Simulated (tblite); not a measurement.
# C₆H₉OSi: geometry relaxation (part 2 of 4)

Continued. System: C₆H₉OSi, multiplicity 2. Method: GFN2-xTB geometry optimisation, gas phase (tblite 0.8.0). It belongs to a series of runs on one base structure; here: H removed from Si.

Geometry of the input (Å):
```
C  -2.4852  0.5409  -0.0008
C  -1.7393  -0.6198  0.6297
C  -0.2741  -0.5311  0.3015
C  0.3866  -1.0562  -0.7901
O  1.6694  -0.7433  -0.7006
C  1.8824  -0.0150  0.3694
Si 3.4654  0.7095  0.9739
C  0.6818  0.1496  1.0423
H  -2.1088  1.5087  0.3817
H  -3.5643  0.3693  0.2825
H  -2.3516  0.5017  -1.1032
H  -1.9250  -0.5390  1.7183
H  -2.1612  -1.5611  0.2412
H  -0.0131  -1.6614  -1.5935
H  3.4223  2.1587  0.6404
H  4.5876  0.0957  0.2682
H  0.5201  0.7051  1.9785
```

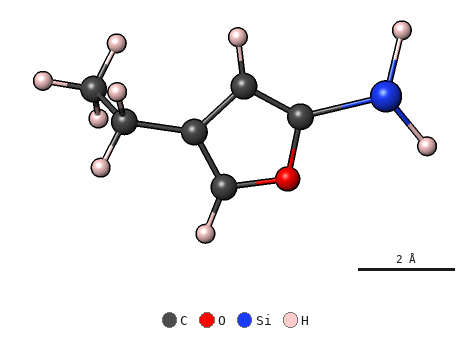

Fig. 1: The geometry at step 43 of the log (ball-and-stick view, seen on its broad side).

Trajectory as extended XYZ, continued
```
17
Properties=species:S:1:pos:R:3:forces:R:3 step=27 energy=-630.34779
C    -2.5392    0.5213   -0.0150    0.0630  -0.0370  -0.0110
C    -1.7811   -0.6585    0.6019    0.0400   0.0140  -0.0110
C    -0.3163   -0.5253    0.3399    0.0440  -0.0160   0.0460
C     0.3992   -1.1028   -0.6692   -0.1020  -0.0100  -0.0440
O     1.6884   -0.7235   -0.6453   -0.0960  -0.0310   0.1310
C     1.8325    0.1241    0.4135    0.0410   0.0350   0.0150
Si    3.5448    0.6993    0.7680    0.0870   0.0610  -0.0520
C     0.6196    0.2604    1.0508    0.0450   0.0250  -0.0040
H    -2.1369    1.4613    0.3579   -0.0910  -0.0180   0.0770
H    -3.6019    0.4610    0.2129    0.0610   0.0350   0.0310
H    -2.4175    0.5223   -1.0958   -0.0090  -0.0510  -0.0280
H    -1.9552   -0.6902    1.6811   -0.0090   0.0490  -0.0490
H    -2.1432   -1.5955    0.1707    0.0040   0.0450   0.0090
H     0.0881   -1.7894   -1.4277    0.0460  -0.0670  -0.1380
H     3.7325    2.1142    1.0649   -0.0720  -0.1230   0.0300
H     4.5378    0.0912   -0.1013   -0.0090   0.0320   0.0020
H     0.4417    0.8420    1.9320   -0.0430   0.0560  -0.0040
17
Properties=species:S:1:pos:R:3:forces:R:3 step=29 energy=-630.35388
C    -2.5382    0.5178   -0.0177    0.0100  -0.0120   0.0190
C    -1.7835   -0.6602    0.5998    0.1350  -0.0110  -0.0050
C    -0.3168   -0.5193    0.3433    0.0470   0.0000   0.0180
C     0.3986   -1.1055   -0.6612   -0.0190  -0.0300   0.0020
O     1.6889   -0.7270   -0.6300   -0.0210  -0.0360   0.0240
C     1.8351    0.1357    0.4166   -0.0470  -0.0020   0.0080
Si    3.5571    0.6974    0.7587   -0.0690  -0.0260  -0.0470
C     0.6170    0.2813    1.0441    0.0040  -0.0100   0.0570
H    -2.1424    1.4549    0.3648   -0.0220   0.0400   0.0310
H    -3.5984    0.4642    0.2130   -0.0360  -0.0130   0.0250
H    -2.4197    0.5167   -1.0988    0.0140  -0.0150  -0.0080
H    -1.9607   -0.6995    1.6786   -0.0190   0.0530  -0.0680
H    -2.1362   -1.5962    0.1587   -0.0020   0.0410   0.0320
H     0.0978   -1.8057   -1.4158    0.0560   0.0120  -0.0450
H     3.7517    2.0932    1.1181   -0.0470  -0.0770   0.0160
H     4.5105    0.0936   -0.1530    0.0420   0.0480  -0.0090
H     0.4320    0.8708    1.9204   -0.0270   0.0360  -0.0490
17
Properties=species:S:1:pos:R:3:forces:R:3 step=31 energy=-630.35646
C    -2.5368    0.5151   -0.0179   -0.0310   0.0410   0.0090
C    -1.7776   -0.6611    0.5974   -0.0270   0.0280   0.0010
C    -0.3139   -0.5163    0.3470   -0.0090  -0.0200  -0.0250
C     0.3973   -1.1094   -0.6561    0.0790  -0.0280   0.0390
O     1.6875   -0.7310   -0.6189    0.0730  -0.0190  -0.0620
C     1.8336    0.1432    0.4184   -0.0370  -0.0560  -0.0130
Si    3.5603    0.6935    0.7499   -0.0680  -0.0310  -0.0380
C     0.6157    0.2925    1.0437   -0.0300  -0.0390   0.0200
H    -2.1474    1.4532    0.3701    0.0070   0.0290  -0.0130
H    -3.5981    0.4650    0.2145   -0.0060  -0.0590   0.0120
H    -2.4203    0.5128   -1.1002    0.0180   0.0160   0.0310
H    -1.9649   -0.7021    1.6723   -0.0020   0.0430   0.0150
H    -2.1317   -1.5941    0.1536    0.0160   0.0000   0.0130
H     0.1070   -1.8156   -1.4119    0.0380   0.0640   0.0320
H     3.7613    2.0762    1.1520   -0.0370  -0.0760   0.0020
H     4.4967    0.0986   -0.1855    0.0410   0.0660   0.0030
H     0.4242    0.8915    1.9112   -0.0230   0.0400  -0.0270
17
Properties=species:S:1:pos:R:3:forces:R:3 step=33 energy=-630.35986
C    -2.5366    0.5171   -0.0161   -0.0080   0.0210   0.0020
C    -1.7734   -0.6577    0.5980   -0.0950   0.0270   0.0000
C    -0.3115   -0.5162    0.3444   -0.0290  -0.0350  -0.0130
C     0.4014   -1.1111   -0.6562    0.0200  -0.0310   0.0080
O     1.6917   -0.7371   -0.6202    0.0080   0.0080   0.0130
C     1.8320    0.1345    0.4186    0.0230  -0.0100  -0.0020
Si    3.5517    0.6873    0.7488    0.0680  -0.0010  -0.0070
C     0.6162    0.2888    1.0450   -0.0130  -0.0310  -0.0290
H    -2.1489    1.4564    0.3729   -0.0140   0.0050  -0.0280
H    -3.5981    0.4601    0.2170    0.0230  -0.0400  -0.0040
H    -2.4167    0.5119   -1.0980   -0.0050   0.0410   0.0300
H    -1.9622   -0.6932    1.6722    0.0220   0.0240   0.0380
H    -2.1290   -1.5917    0.1583    0.0020  -0.0110   0.0040
H     0.1107   -1.8067   -1.4182   -0.0030  -0.0100  -0.0150
H     3.7424    2.0699    1.1481   -0.0240  -0.0310   0.0240
H     4.4997    0.1029   -0.1806    0.0400   0.0520  -0.0070
H     0.4236    0.8968    1.9056   -0.0160   0.0220  -0.0140
17
Properties=species:S:1:pos:R:3:forces:R:3 step=35 energy=-630.36214
C    -2.5374    0.5188   -0.0156   -0.0050  -0.0070   0.0090
C    -1.7750   -0.6548    0.5971   -0.0010  -0.0180   0.0180
C    -0.3117   -0.5172    0.3444   -0.0100  -0.0090  -0.0100
C     0.4062   -1.1180   -0.6500   -0.0270  -0.0190  -0.0040
O     1.6956   -0.7426   -0.6139   -0.0290   0.0060   0.0370
C     1.8308    0.1345    0.4201    0.0370   0.0110   0.0190
Si    3.5530    0.6801    0.7389    0.0820   0.0240   0.0300
C     0.6131    0.2930    1.0437    0.0070  -0.0060  -0.0400
H    -2.1542    1.4581    0.3761   -0.0020   0.0200  -0.0300
H    -3.5967    0.4539    0.2194   -0.0280  -0.0180  -0.0160
H    -2.4157    0.5121   -1.0961   -0.0130   0.0640  -0.0060
H    -1.9639   -0.6882    1.6717    0.0270   0.0030   0.0270
H    -2.1248   -1.5902    0.1563   -0.0360  -0.0090   0.0150
H     0.1210   -1.8098   -1.4170   -0.0300  -0.0370  -0.0090
H     3.7409    2.0512    1.1756   -0.0100  -0.0220   0.0200
H     4.4971    0.1144   -0.2052    0.0320   0.0530  -0.0070
H     0.4147    0.9166    1.8940    0.0050  -0.0360  -0.0530
17
Properties=species:S:1:pos:R:3:forces:R:3 step=37 energy=-630.36419
C    -2.5393    0.5199   -0.0147   -0.0080  -0.0170   0.0010
C    -1.7778   -0.6541    0.5968    0.0750  -0.0300   0.0190
C    -0.3131   -0.5195    0.3449    0.0210   0.0230  -0.0060
C     0.4088   -1.1265   -0.6432   -0.0240   0.0080  -0.0130
O     1.6969   -0.7455   -0.6060   -0.0050  -0.0340   0.0000
C     1.8313    0.1386    0.4223    0.0140  -0.0140   0.0040
Si    3.5606    0.6758    0.7307    0.0010  -0.0120   0.0260
C     0.6097    0.2974    1.0403    0.0300   0.0260  -0.0250
H    -2.1590    1.4607    0.3754   -0.0060   0.0160   0.0010
H    -3.5976    0.4471    0.2201   -0.0470   0.0120  -0.0190
H    -2.4170    0.5178   -1.0946   -0.0150   0.0420  -0.0320
H    -1.9656   -0.6860    1.6721    0.0210  -0.0120   0.0060
H    -2.1242   -1.5899    0.1538   -0.0560   0.0040   0.0330
H     0.1286   -1.8188   -1.4127   -0.0270  -0.0250   0.0240
H     3.7480    2.0321    1.2070    0.0040   0.0040   0.0200
H     4.4971    0.1300   -0.2334    0.0120   0.0610   0.0060
H     0.4055    0.9328    1.8807    0.0090  -0.0520  -0.0450
17
Properties=species:S:1:pos:R:3:forces:R:3 step=39 energy=-630.36609
C    -2.5415    0.5203   -0.0134   -0.0030   0.0000  -0.0170
C    -1.7766   -0.6544    0.5980    0.0160   0.0200  -0.0120
C    -0.3129   -0.5202    0.3434    0.0210   0.0200  -0.0080
C     0.4100   -1.1326   -0.6398    0.0060   0.0180  -0.0260
O     1.6982   -0.7505   -0.6009    0.0290  -0.0670  -0.0400
C     1.8339    0.1383    0.4236   -0.0040  -0.0460  -0.0450
Si    3.5663    0.6715    0.7299   -0.0390  -0.0460   0.0050
C     0.6098    0.3000    1.0345    0.0290   0.0260  -0.0060
H    -2.1625    1.4642    0.3732   -0.0360  -0.0250   0.0370
H    -3.6015    0.4413    0.2186    0.0110   0.0350  -0.0160
H    -2.4187    0.5273   -1.0941   -0.0150  -0.0110  -0.0100
H    -1.9626   -0.6839    1.6743    0.0210  -0.0120  -0.0130
H    -2.1280   -1.5898    0.1564   -0.0320   0.0190   0.0430
H     0.1301   -1.8256   -1.4090   -0.0160  -0.0230   0.0330
H     3.7486    2.0190    1.2279    0.0130   0.0360   0.0300
H     4.4995    0.1472   -0.2502   -0.0020   0.0620   0.0190
H     0.4008    0.9401    1.8674    0.0010  -0.0050   0.0270
17
Properties=species:S:1:pos:R:3:forces:R:3 step=41 energy=-630.36879
C    -2.5438    0.5209   -0.0127    0.0010   0.0250  -0.0180
C    -1.7722   -0.6520    0.5997   -0.0830   0.0690  -0.0450
C    -0.3100   -0.5188    0.3388   -0.0150   0.0000  -0.0280
C     0.4119   -1.1385   -0.6397    0.0180  -0.0100  -0.0250
O     1.7027   -0.7654   -0.5981    0.0160  -0.0470  -0.0360
C     1.8391    0.1292    0.4215   -0.0080  -0.0410  -0.0700
Si    3.5689    0.6616    0.7343    0.0030  -0.0100  -0.0030
C     0.6137    0.3038    1.0246   -0.0050  -0.0180   0.0050
H    -2.1707    1.4678    0.3746   -0.0470  -0.0460   0.0580
H    -3.6053    0.4351    0.2158    0.0570   0.0390  -0.0110
H    -2.4209    0.5394   -1.0946   -0.0050  -0.0660   0.0280
H    -1.9534   -0.6787    1.6775    0.0250   0.0110  -0.0320
H    -2.1354   -1.5873    0.1662    0.0250   0.0220   0.0290
H     0.1286   -1.8334   -1.4051   -0.0130  -0.0430   0.0140
H     3.7396    2.0038    1.2521    0.0120   0.0310   0.0350
H     4.5030    0.1765   -0.2653   -0.0050   0.0470   0.0240
H     0.3972    0.9483    1.8499    0.0250   0.0370   0.0750
17
Properties=species:S:1:pos:R:3:forces:R:3 step=43 energy=-630.37186
C    -2.5457    0.5235   -0.0135   -0.0110   0.0300   0.0080
C    -1.7700   -0.6447    0.5992   -0.0540   0.0340  -0.0280
C    -0.3071   -0.5175    0.3317   -0.0390   0.0000  -0.0480
C     0.4135   -1.1467   -0.6422   -0.0100  -0.0450   0.0060
O     1.7079   -0.7872   -0.5975   -0.0310   0.0170  -0.0010
C     1.8448    0.1154    0.4148   -0.0100   0.0030  -0.0150
Si    3.5711    0.6499    0.7395    0.0320   0.0530  -0.0050
C     0.6187    0.3066    1.0138   -0.0300  -0.0540  -0.0030
H    -2.1850    1.4699    0.3821   -0.0060   0.0050   0.0480
H    -3.6054    0.4301    0.2130   -0.0050   0.0220  -0.0040
H    -2.4236    0.5483   -1.0948    0.0200  -0.0700   0.0210
H    -1.9418   -0.6692    1.6788    0.0180   0.0470  -0.0250
H    -2.1436   -1.5818    0.1801    0.0580  -0.0010  -0.0190
H     0.1265   -1.8462   -1.4014   -0.0160  -0.0530   0.0000
H     3.7286    1.9868    1.2812    0.0000  -0.0050   0.0310
H     4.5097    0.2162   -0.2792   -0.0030   0.0230   0.0220
H     0.3944    0.9586    1.8340    0.0850  -0.0040   0.0120
17
Properties=species:S:1:pos:R:3:forces:R:3 step=45 energy=-630.37428
C    -2.5481    0.5274   -0.0139   -0.0240   0.0070   0.0210
C    -1.7717   -0.6375    0.5965    0.0480  -0.0370   0.0200
C    -0.3080   -0.5171    0.3244   -0.0110   0.0090  -0.0220
C     0.4130   -1.1559   -0.6438   -0.0340  -0.0290   0.0250
O     1.7090   -0.8012   -0.5981   -0.0350   0.0360   0.0070
C     1.8473    0.1074    0.4087   -0.0130   0.0180   0.0370
Si    3.5736    0.6458    0.7411   -0.0140   0.0620  -0.0180
C     0.6203    0.3048    1.0072   -0.0010  -0.0200  -0.0180
H    -2.1961    1.4715    0.3915    0.0310   0.0500   0.0090
H    -3.6059    0.4294    0.2109   -0.0780   0.0070   0.0010
H    -2.4246    0.5487   -1.0938    0.0310  -0.0160  -0.0100
H    -1.9340   -0.6594    1.6768    0.0000   0.0560   0.0110
H    -2.1462   -1.5776    0.1879    0.0340  -0.0220  -0.0570
H     0.1246   -1.8608   -1.3983   -0.0090  -0.0360   0.0090
H     3.7250    1.9761    1.3046   -0.0120  -0.0310   0.0230
H     4.5168    0.2461   -0.2876   -0.0100   0.0110   0.0230
H     0.3979    0.9642    1.8256    0.0990  -0.0650  -0.0630
17
Properties=species:S:1:pos:R:3:forces:R:3 step=46 energy=-630.37576
C    -2.5503    0.5302   -0.0133   -0.0230  -0.0120   0.0190
C    -1.7728   -0.6340    0.5954    0.0770  -0.0570   0.0380
C    -0.3096   -0.5169    0.3191    0.0130   0.0060   0.0160
C     0.4116   -1.1614   -0.6451   -0.0320  -0.0070   0.0150
O     1.7082   -0.8070   -0.5995   -0.0190   0.0160  -0.0070
C     1.8485    0.1028    0.4059   -0.0090   0.0090   0.0340
Si    3.5743    0.6466    0.7421   -0.0610   0.0310  -0.0290
C     0.6211    0.3011    1.0035    0.0210   0.0140  -0.0210
H    -2.2006    1.4734    0.3966    0.0320   0.0450  -0.0210
H    -3.6084    0.4303    0.2092   -0.0780   0.0030   0.0030
H    -2.4241    0.5477   -1.0929    0.0260   0.0220  -0.0130
H    -1.9288   -0.6522    1.6761   -0.0130   0.0460   0.0290
H    -2.1464   -1.5763    0.1914    0.0130  -0.0180  -0.0620
H     0.1220   -1.8686   -1.3974    0.0020  -0.0210   0.0160
H     3.7212    1.9732    1.3130   -0.0170  -0.0130   0.0320
H     4.5225    0.2605   -0.2863   -0.0060   0.0010   0.0120
H     0.4047    0.9625    1.8219    0.0740  -0.0660  -0.0620
17
Properties=species:S:1:pos:R:3:forces:R:3 step=48 energy=-630.37785
C    -2.5552    0.5333   -0.0111    0.0020  -0.0210   0.0040
C    -1.7713   -0.6307    0.5954    0.0080  -0.0120   0.0240
C    -0.3106   -0.5149    0.3113    0.0260  -0.0180   0.0520
C     0.4104   -1.1712   -0.6445   -0.0040   0.0200  -0.0120
O     1.7083   -0.8185   -0.5990    0.0060  -0.0240  -0.0310
C     1.8512    0.0947    0.4031    0.0040  -0.0200  -0.0370
Si    3.5739    0.6460    0.7420   -0.0430   0.0110  -0.0500
C     0.6234    0.2997    0.9938    0.0280   0.0310  -0.0140
H    -2.2072    1.4779    0.4025    0.0000  -0.0120  -0.0500
H    -3.6163    0.4304    0.2055    0.0050   0.0010   0.0040
H    -2.4224    0.5503   -1.0908    0.0070   0.0440   0.0150
H    -1.9190   -0.6405    1.6773   -0.0260   0.0100   0.0260
H    -2.1449   -1.5751    0.1945    0.0030   0.0100  -0.0310
H     0.1194   -1.8825   -1.3928    0.0120  -0.0100   0.0200
H     3.7119    1.9614    1.3396   -0.0190  -0.0090   0.0300
H     4.5252    0.2865   -0.2947   -0.0240   0.0050   0.0310
H     0.4164    0.9651    1.8074    0.0150  -0.0050   0.0190
17
Properties=species:S:1:pos:R:3:forces:R:3 step=50 energy=-630.37925
C    -2.5577    0.5337   -0.0093    0.0220   0.0010  -0.0080
C    -1.7688   -0.6290    0.5972   -0.0430   0.0310  -0.0030
C    -0.3089   -0.5149    0.3097    0.0000  -0.0150   0.0230
C     0.4095   -1.1769   -0.6441    0.0090  -0.0010  -0.0100
O     1.7090   -0.8296   -0.5997    0.0010  -0.0190  -0.0290
C     1.8537    0.0874    0.3983    0.0110  -0.0110  -0.0700
Si    3.5707    0.6453    0.7394    0.0150   0.0280  -0.0330
C     0.6271    0.3021    0.9853    0.0000  -0.0070   0.0030
H    -2.2129    1.4803    0.4029   -0.0060  -0.0240  -0.0250
H    -3.6206    0.4292    0.2035    0.0520  -0.0080   0.0040
H    -2.4210    0.5566   -1.0887   -0.0040   0.0150   0.0130
H    -1.9135   -0.6316    1.6801   -0.0310  -0.0260   0.0000
H    -2.1436   -1.5731    0.1947    0.0090   0.0220   0.0130
H     0.1189   -1.8934   -1.3876    0.0000  -0.0080   0.0190
H     3.7032    1.9488    1.3639   -0.0210  -0.0130   0.0230
H     4.5234    0.3073   -0.3024   -0.0130   0.0020   0.0230
H     0.4245    0.9698    1.7962   -0.0010   0.0320   0.0570
17
Properties=species:S:1:pos:R:3:forces:R:3 step=52 energy=-630.38050
C    -2.5583    0.5343   -0.0089    0.0200   0.0200  -0.0140
C    -1.7687   -0.6261    0.5984   -0.0050   0.0170  -0.0050
C    -0.3075   -0.5175    0.3113   -0.0100   0.0140  -0.0130
C     0.4075   -1.1832   -0.6436    0.0010  -0.0190   0.0190
O     1.7080   -0.8390   -0.6036   -0.0070   0.0120  -0.0120
C     1.8551    0.0832    0.3887    0.0050   0.0210  -0.0260
Si    3.5679    0.6479    0.7337    0.0190   0.0300  -0.0120
C     0.6304    0.3041    0.9790   -0.0050  -0.0250   0.0130
H    -2.2188    1.4818    0.4020    0.0190   0.0160   0.0140
H    -3.6204    0.4270    0.2034    0.0280  -0.0150   0.0010
H    -2.4204    0.5626   -1.0869   -0.0040  -0.0110  -0.0270
H    -1.9141   -0.6247    1.6814   -0.0300  -0.0500  -0.0120
H    -2.1424   -1.5692    0.1933   -0.0050   0.0080   0.0390
H     0.1188   -1.9082   -1.3795   -0.0190   0.0040   0.0200
H     3.7017    1.9356    1.3899   -0.0290  -0.0180   0.0140
H     4.5224    0.3291   -0.3096    0.0130  -0.0050  -0.0020
H     0.4318    0.9744    1.7907    0.0090   0.0010   0.0050
17
Properties=species:S:1:pos:R:3:forces:R:3 step=54 energy=-630.38137
C    -2.5573    0.5360   -0.0100    0.0080   0.0160  -0.0090
C    -1.7698   -0.6239    0.5984    0.0340  -0.0150   0.0040
C    -0.3077   -0.5191    0.3130    0.0070   0.0180  -0.0050
C     0.4061   -1.1882   -0.6411   -0.0040  -0.0040   0.0250
O     1.7062   -0.8416   -0.6072   -0.0030   0.0260   0.0010
C     1.8552    0.0850    0.3809   -0.0040   0.0230   0.0250
Si    3.5676    0.6529    0.7269   -0.0230   0.0020  -0.0090
C     0.6316    0.3039    0.9774    0.0150   0.0030   0.0020
H    -2.2204    1.4835    0.4015    0.0290   0.0310   0.0190
H    -3.6179    0.4250    0.2037   -0.0050  -0.0030  -0.0040
H    -2.4208    0.5651   -1.0878    0.0030  -0.0140  -0.0330
H    -1.9196   -0.6255    1.6807   -0.0160  -0.0330  -0.0050
H    -2.1425   -1.5665    0.1931   -0.0200  -0.0130   0.0200
H     0.1181   -1.9185   -1.3719   -0.0290   0.0080   0.0150
H     3.7045    1.9271    1.4071   -0.0320  -0.0110   0.0090
H     4.5241    0.3405   -0.3151    0.0240  -0.0030  -0.0150
H     0.4357    0.9763    1.7900    0.0150  -0.0300  -0.0400
17
Properties=species:S:1:pos:R:3:forces:R:3 step=56 energy=-630.38217
C    -2.5559    0.5387   -0.0112    0.0060  -0.0020   0.0040
C    -1.7692   -0.6221    0.5990    0.0110  -0.0200   0.0000
C    -0.3073   -0.5187    0.3135    0.0110  -0.0100   0.0190
C     0.4054   -1.1932   -0.6372   -0.0020   0.0120  -0.0010
O     1.7052   -0.8443   -0.6098    0.0010   0.0150   0.0020
C     1.8562    0.0857    0.3749   -0.0060   0.0040   0.0230
Si    3.5666    0.6581    0.7190   -0.0230  -0.0240  -0.0060
C     0.6342    0.3039    0.9745    0.0060   0.0240  -0.0070
H    -2.2201    1.4868    0.4021    0.0170   0.0020   0.0000
H    -3.6163    0.4236    0.2024    0.0000   0.0160  -0.0060
H    -2.4206    0.5675   -1.0901    0.0130  -0.0130   0.0040
H    -1.9234   -0.6286    1.6808    0.0040   0.0040  -0.0020
H    -2.1433   -1.5650    0.1963   -0.0160  -0.0150  -0.0130
H     0.1154   -1.9258   -1.3645   -0.0300   0.0000   0.0030
H     3.6983    1.9172    1.4251   -0.0220   0.0080   0.0070
H     4.5267    0.3507   -0.3206    0.0250   0.0060  -0.0150
H     0.4412    0.9777    1.7854    0.0040  -0.0050  -0.0130
```

Run time: the GFN2-xTB geometry optimisation behind this (17 atoms in its input) took 1 s of wall time on one thread of Arm Neoverse N1, with a peak memory of 0.18 GiB. The host was shared with other jobs.
